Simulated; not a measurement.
# CO on a two-dimensional sheet of WSe₂ of the 1H type: a probe moved over the surface at fixed height, part 4 of 4

A grid of calculations on CO on a two-dimensional sheet of WSe₂ of the 1H type (12 atoms of substrate and one adsorbate in a 2 × 2 cell), to see where the energy is lowest and how it rises around there.

DFT PBE+D3(BJ), scalar-relativistic, plane waves, PAW. Earlier steps stand in the parts before.

### 10 Point (3/6, 2/6) of the map's two axes

The input, input.yaml:

```yaml
crystal:
  lattice:
    - [6.5715067598, 1.0e-10, 0.0]
    - [-3.28575338, 5.6910917951, 0.0]
    - [0.0, 0.0, 22.518709376]
  atoms:
    - { symbol: W, position: [0.0, 0.0, 0.2524280852] }
    - { symbol: W, position: [0.0, 0.5, 0.2524280852] }
    - { symbol: W, position: [0.5, 0.0, 0.2524280852] }
    - { symbol: W, position: [0.5, 0.5, 0.2524280852] }
    - { symbol: Se, position: [0.1666666667, 0.3333333333, 0.3272260969] }
    - { symbol: Se, position: [0.1666666667, 0.8333333333, 0.3272260969] }
    - { symbol: Se, position: [0.6666666667, 0.3333333333, 0.3272260969] }
    - { symbol: Se, position: [0.6666666667, 0.8333333333, 0.3272260969] }
    - { symbol: Se, position: [0.1666666667, 0.3333333333, 0.1776300734] }
    - { symbol: Se, position: [0.1666666667, 0.8333333333, 0.1776300734] }
    - { symbol: Se, position: [0.6666666667, 0.3333333333, 0.1776300734] }
    - { symbol: Se, position: [0.6666666667, 0.8333333333, 0.1776300734] }
    - { symbol: O, position: [0.4166666667, 0.5, 0.4915339148] }
    - { symbol: C, position: [0.4166666667, 0.5, 0.5426025609] }
basis:
  ecutwfc: 420
kpoints:
  mp_grid: { grid: [6, 6, 1] }
hamiltonian:
  xc: pbe
  pseudopotentials: { kind: paw, paw: { folder: soft_1 } }
  dispersion: d3bj
scf:
  occupations: { method: gaussian, width: 0.05 }
output:
  forces: true
  eigenvalues: true
efield:
  axis: 3
  dipole_correction: true
  ramp_width: 0.04
```

On the command line:

```sh
dft run input.yaml --threads 2 --pin off --max-ram 6144MiB --backend cpu --events-out ev --progress --plain --runs-dir out
```

The program printed:

```text
[... 44 lines left out ...]
SCF 1 converged in 13 iterations: F = -86123.810777 eV  dr2 = 3.39e-8
SCF converged after 13 iterations
Free energy (F): -86123.810777 eV
Harris-Foulkes:  -86123.810777 eV  (|F-HF|=1.94e-8)
Internal energy: -86123.810777 eV  (E = F + TS)
E sigma→0 (E₀):  -86123.810777 eV
Fermi energy:    0.999120 eV
Dipole field:    D = -0.006048 V/Å  (p = -0.028146 e·Å, saw-weighted, corrected)
Work function:   Φ+ = 4.3684 eV   Φ− = 4.2322 eV
Levels:          The Fermi level and band energies are counted from a zero that moves with the ramp; work functions are not
--- Per-component energies (eV) ---
  E_band       = -5759.579417
  E_kinetic    = 2819.773924
  E_local      = -203090.871744  (includes V_loc(G=0)·N_el)
  E_nonlocal   = -2856.334072
  E_hartree    = 100682.973665
  E_xc         = -1867.730959
  E_vxc        = -1794.362426  (∫ρ·V_xc dr)
  E_paw        = -51612.125753  (= ΣΔE_a)
  E_vpaw       = -2201.223793  (= ΣTr[D̂ρ^β])
  E_aug_tail   = -0.001695  (compensation charges beyond the density's cutoff)
  E_efield     = 0.000085  (sawtooth field / dipole correction)
  E_vefield    = -2.491446  (∫n·V_field dr)
  E_ewald      = 69804.640758
  E_disp       = -4.134986  (pairwise vdW)
  E_smearing   = -0.000000  (= −TS)
  E_closure    = -0.000000  (closes the sum)
  Σ components = -86123.810777   (vs F -86123.810777, Δ=0.00e0)
--- Forces (eV/Å), atoms counted from 1 ---
  atom   1  W     -0.00166801     0.00214725    -0.00037095
  atom   2  W      0.00171474    -0.00192767     0.00110939
  atom   3  W      0.00109585    -0.00016722     0.00204696
  atom   4  W     -0.00225079    -0.00032699     0.00878348
  atom   5  Se    -0.00132522    -0.00147646     0.01090772
  atom   6  Se     0.00032331    -0.00000906     0.01036022
  atom   7  Se    -0.00143145     0.00077189     0.01329822
  atom   8  Se     0.00011051    -0.00052106     0.01365502
  atom   9  Se     0.00001780     0.00012590    -0.00345867
  atom  10  Se     0.00037898    -0.00000951    -0.00203128
  atom  11  Se    -0.00004052    -0.00007295    -0.00265830
  atom  12  Se    -0.00020590    -0.00005582    -0.00287455
  atom  13  O      0.00394896     0.00179595     1.51919870
  atom  14  C     -0.00066857    -0.00027428    -1.56796225
  max |Σ_I F_I| component: 3.71e-6 eV/Å
--- Band table (eV; the first three rows and the last of 20) ---
  k-point 0: bands = ["-73.8130", "-73.8030", "-73.8027", "-73.8021", "-47.3720", "-47.3717", "-47.3709", "-47.3706", "-47.3704", "-47.3704", "-47.3703", "-47.3700", "-47.3696", "-47.3688", "-47.3664", "-47.3659", "-47.3658", "-47.3657", "-47.3644", "-47.3642", "-47.3411", "-47.3410", "-47.3402", "-47.3398", "-47.3396", "-47.3396", "-47.3395", "-47.3388", "-47.3388", "-47.3383", "-47.3381", "-47.3379", "-47.3376", "-47.3375", "-47.3353", "-47.3352", "-47.3260", "-47.3246", "-47.3240", "-47.3233", "-47.3225", "-47.3217", "-47.3212", "-47.3190", "-38.1677", "-38.1674", "-38.1672", "-38.0703", "-38.0220", "-38.0216", "-38.0209", "-37.9880", "-37.9878", "-37.9877", "-37.9326", "-37.9326", "-23.8593", "-14.6387", "-13.3989", "-12.6206", "-12.6200", "-12.6189", "-12.4116", "-12.4109", "-12.4097", "-8.9750", "-6.4910", "-6.4909", "-6.2013", "-6.2008", "-6.2004", "-6.0705", "-4.9850", "-4.9846", "-4.9836", "-4.0307", "-4.0292", "-4.0280", "-3.9006", "-2.7883", "-2.7882", "-2.7880", "-2.1259", "-2.1259", "-2.0850", "-2.0397", "-2.0379", "-2.0360", "-0.9952", "-0.9952", "-0.8445", "-0.8440", "-0.8434", "-0.6986", "-0.6983", "-0.6982", "-0.2493", "2.6513", "2.6515", "2.6516", "2.9594", "2.9708", "2.9774", "3.0064", "3.0185", "3.1646", "3.1647", "3.3166", "3.3167", "3.8891", "3.8914", "3.8942", "4.3302", "4.5869", "4.5871", "4.5873", "4.6011"]
  k-point 1: bands = ["-73.8123", "-73.8035", "-73.8028", "-73.8023", "-47.3718", "-47.3716", "-47.3708", "-47.3705", "-47.3704", "-47.3702", "-47.3701", "-47.3699", "-47.3696", "-47.3686", "-47.3667", "-47.3661", "-47.3660", "-47.3660", "-47.3646", "-47.3644", "-47.3411", "-47.3409", "-47.3402", "-47.3399", "-47.3396", "-47.3395", "-47.3393", "-47.3389", "-47.3387", "-47.3383", "-47.3381", "-47.3379", "-47.3377", "-47.3375", "-47.3353", "-47.3353", "-47.3259", "-47.3246", "-47.3239", "-47.3233", "-47.3226", "-47.3218", "-47.3212", "-47.3191", "-38.1589", "-38.1588", "-38.1520", "-38.0670", "-38.0249", "-38.0217", "-38.0213", "-37.9968", "-37.9966", "-37.9842", "-37.9486", "-37.9363", "-23.8593", "-14.5336", "-13.3452", "-12.8051", "-12.6305", "-12.6297", "-12.4943", "-12.4096", "-12.4088", "-8.9749", "-6.4919", "-6.4912", "-6.0350", "-6.0348", "-5.9353", "-5.9345", "-4.9426", "-4.9418", "-4.7727", "-4.0721", "-4.0010", "-3.9988", "-3.8983", "-2.9037", "-2.9035", "-2.7011", "-2.4437", "-2.3033", "-2.0234", "-1.9934", "-1.9901", "-1.9879", "-1.5508", "-1.5504", "-1.1743", "-0.9937", "-0.9819", "-0.7679", "-0.4256", "-0.4253", "-0.2736", "2.5723", "2.5732", "2.5793", "2.6986", "2.8550", "2.9214", "2.9618", "2.9736", "2.9849", "3.0120", "3.1806", "3.3452", "3.7707", "3.9320", "3.9328", "4.2807", "4.2819", "4.5471", "4.5862", "4.9023"]
  k-point 2: bands = ["-73.8104", "-73.8053", "-73.8028", "-73.8024", "-47.3715", "-47.3712", "-47.3704", "-47.3704", "-47.3703", "-47.3699", "-47.3696", "-47.3694", "-47.3691", "-47.3682", "-47.3671", "-47.3669", "-47.3666", "-47.3665", "-47.3650", "-47.3647", "-47.3410", "-47.3409", "-47.3401", "-47.3400", "-47.3395", "-47.3392", "-47.3391", "-47.3389", "-47.3387", "-47.3384", "-47.3382", "-47.3381", "-47.3379", "-47.3375", "-47.3354", "-47.3353", "-47.3256", "-47.3247", "-47.3238", "-47.3232", "-47.3226", "-47.3221", "-47.3213", "-47.3192", "-38.1381", "-38.1380", "-38.1097", "-38.0581", "-38.0338", "-38.0218", "-38.0213", "-38.0182", "-38.0179", "-37.9922", "-37.9741", "-37.9465", "-23.8593", "-14.2321", "-13.2549", "-13.1916", "-12.7057", "-12.6508", "-12.6500", "-12.4066", "-12.4058", "-8.9747", "-6.4936", "-6.4916", "-5.6223", "-5.6218", "-5.5574", "-5.2964", "-4.8416", "-4.8411", "-4.2694", "-4.2105", "-3.9346", "-3.9287", "-3.8910", "-3.2101", "-3.1574", "-3.1565", "-2.8088", "-2.5059", "-2.5056", "-2.4483", "-1.8658", "-1.8637", "-1.8373", "-1.7406", "-1.5927", "-1.1631", "-1.0852", "-0.9934", "-0.4319", "-0.3426", "-0.3425", "2.2540", "2.3030", "2.3534", "2.3560", "2.4995", "2.7271", "2.8752", "2.9299", "2.9787", "3.0196", "3.0288", "3.3710", "3.3740", "3.4133", "3.7468", "4.4102", "4.5678", "4.5696", "5.0015", "5.3220"]
  k-point 19: bands = ["-73.8079", "-73.8077", "-73.8027", "-73.8025", "-47.3718", "-47.3709", "-47.3704", "-47.3703", "-47.3694", "-47.3694", "-47.3692", "-47.3690", "-47.3684", "-47.3682", "-47.3680", "-47.3680", "-47.3669", "-47.3669", "-47.3654", "-47.3647", "-47.3411", "-47.3409", "-47.3400", "-47.3398", "-47.3395", "-47.3391", "-47.3389", "-47.3388", "-47.3387", "-47.3386", "-47.3384", "-47.3381", "-47.3379", "-47.3378", "-47.3354", "-47.3352", "-47.3256", "-47.3245", "-47.3241", "-47.3229", "-47.3229", "-47.3218", "-47.3217", "-47.3192", "-38.1243", "-38.1239", "-38.0513", "-38.0512", "-38.0460", "-38.0458", "-38.0322", "-38.0321", "-38.0217", "-38.0214", "-37.9605", "-37.9601", "-23.8593", "-13.7788", "-13.7773", "-12.9635", "-12.9619", "-12.6612", "-12.6597", "-12.4054", "-12.4038", "-8.9746", "-6.4944", "-6.4918", "-5.3396", "-5.3381", "-5.0890", "-5.0866", "-4.7795", "-4.7787", "-4.0775", "-4.0771", "-3.9003", "-3.8726", "-3.8682", "-3.4851", "-3.4808", "-3.2953", "-3.2945", "-3.0208", "-3.0205", "-2.0587", "-2.0577", "-1.7935", "-1.7911", "-1.5390", "-1.5345", "-1.3556", "-1.3546", "-0.8027", "-0.8015", "-0.3317", "-0.3315", "2.0735", "2.0818", "2.2419", "2.2449", "2.5980", "2.5989", "2.9016", "2.9669", "2.9705", "2.9742", "3.0388", "3.0438", "3.0985", "3.1045", "4.1407", "4.1421", "4.7638", "4.7643", "5.4336", "5.6733"]
```

Wall time 39 s (2 threads of AMD EPYC 9R45 (Zen 5), shared host); peak memory 2.2 GiB.

Read from this run: gap on the mesh 1.65 eV; ionisation potential 5.19 eV (top face), 5.06 eV (bottom face); electron affinity 3.54 eV (top face), 3.41 eV (bottom face); dipole along +c -0.028 e·Å per cell.

### 11 All points together

10 points were computed, 26 more follow by symmetry. Energies in meV, from the lowest computed point:

```tsv
position of O13 along the second surface vector, from above Se5 ↓, position of O13 along the first surface vector, from above Se5 →	0/6	1/6	2/6	3/6	4/6	5/6
5/6	6.5	4.0	1.6	1.6	4.0	6.5
4/6	3.0	1.6	0.9	1.6	3.0	3.7
3/6	1.3	1.6	1.6	1.3	1.0	1.0
2/6	3.0	4.0	3.0	1.0	0.0	1.0
1/6	6.5	6.5	3.7	1.0	1.0	3.7
0/6	8.3	6.5	3.0	1.3	3.0	6.5
```

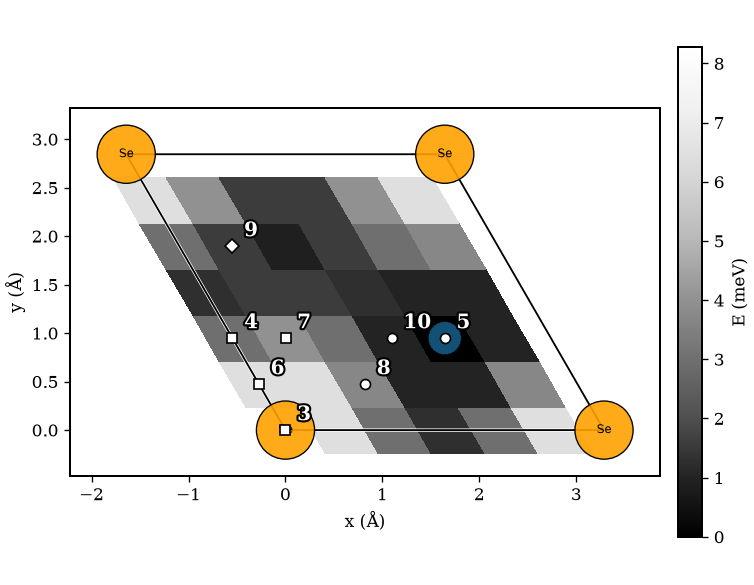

The map; numbers mark the steps of this session that print a point's run. In the figure: one coloured cell a grid point, labelled circles for the atoms of the top layer and small dashed ones for the second layer, the outline of one cell of the plane.

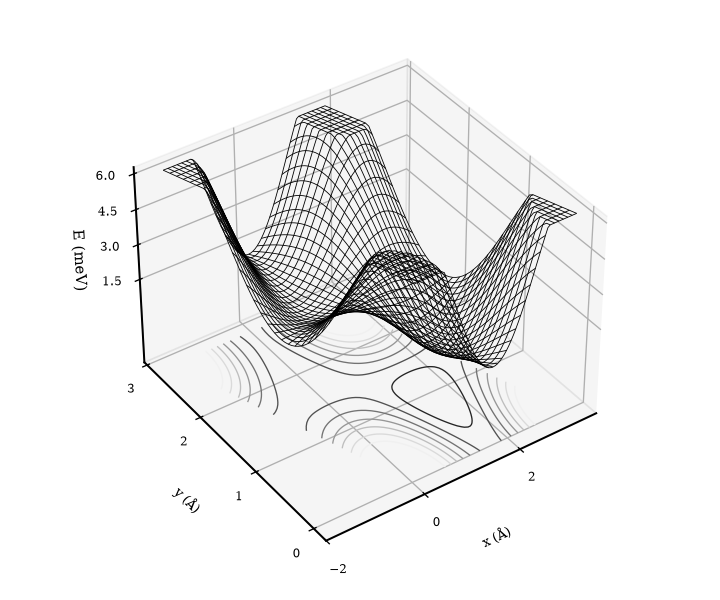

The same map in relief. The picture shows a relief with its contours projected below, the highest walls cut off. Between grid points the surface is interpolated.

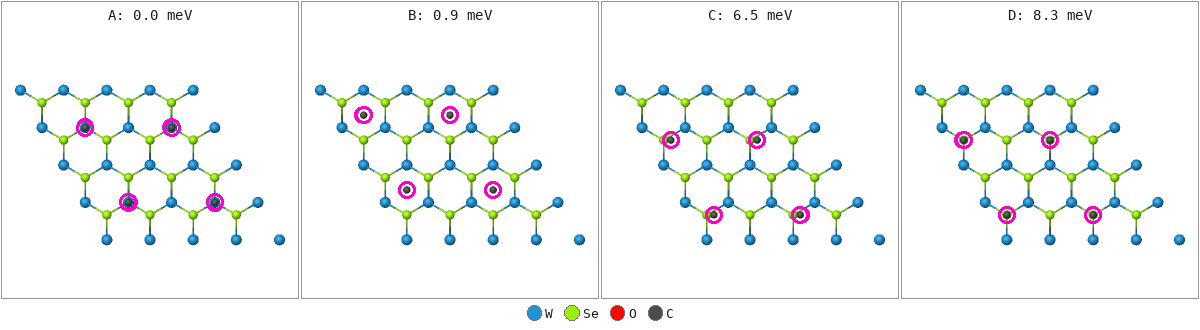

Structures on the grid, at one scale: A at (4/6, 2/6) of the map's two axes; B at (2/6, 4/6) of the map's two axes; C at (1/6, 0/6) of the map's two axes; D at (0/6, 0/6) of the map's two axes. Rings mark the moved atoms.

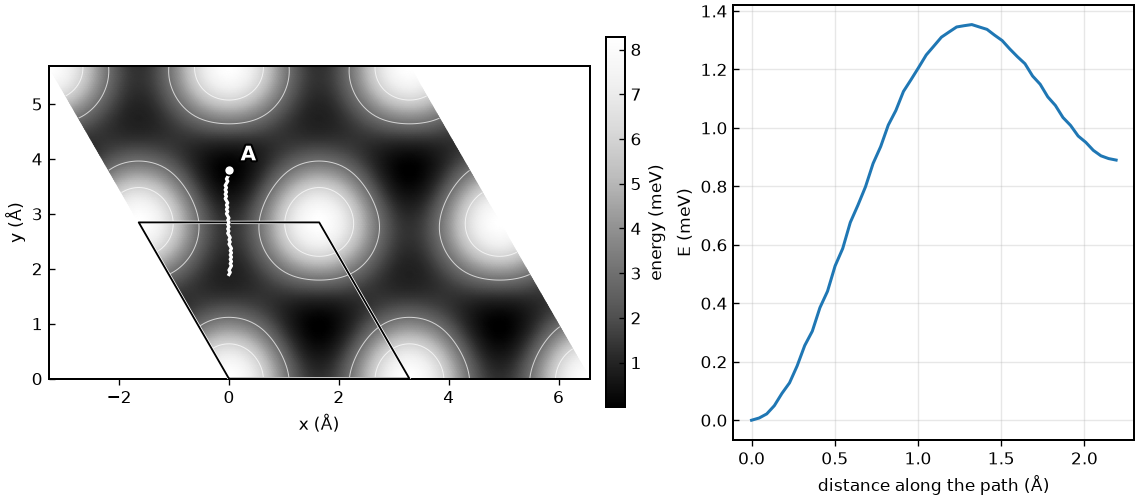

The easiest path on the interpolated surface, from A. Drawn: a smooth colour map, a line along the lowest path, the outline of one cell of the 2 × 2 shown, the energy along the path at the right. Between grid points the surface is interpolated.

### 12 What came out

This closing draws on all 4 parts.

```
              quantity                                                                            value
          lowest point  a threefold hollow over a second-layer W atom, (4/6, 2/6) of the map's two axes
highest computed point                       (0/6, 0/6) of the map's two axes, 8.3 meV above the lowest
   time for all points                                                4.5 min on 2 threads, shared host
```

In words: The lowest computed point is at a threefold hollow over a second-layer W atom, (4/6, 2/6) of the map's two axes. A higher local minimum lies near a threefold hollow, (2/6, 4/6) of the map's two axes (0.9 meV above the lowest at that grid point). The highest computed point, the top site over a surface Se atom, (0/6, 0/6) of the map's two axes, lies 8.3 meV above the lowest. On the interpolated surface the easiest way out of the lowest well to the well at a threefold hollow, (2/6, 4/6) of the map's two axes passes a barrier of about 1.4 meV. The host is rigid and the atom is kept to this plane, so wells and barriers of the map are not those of diffusion. These runs have no spin-orbit coupling; with W it would split and shift bands.
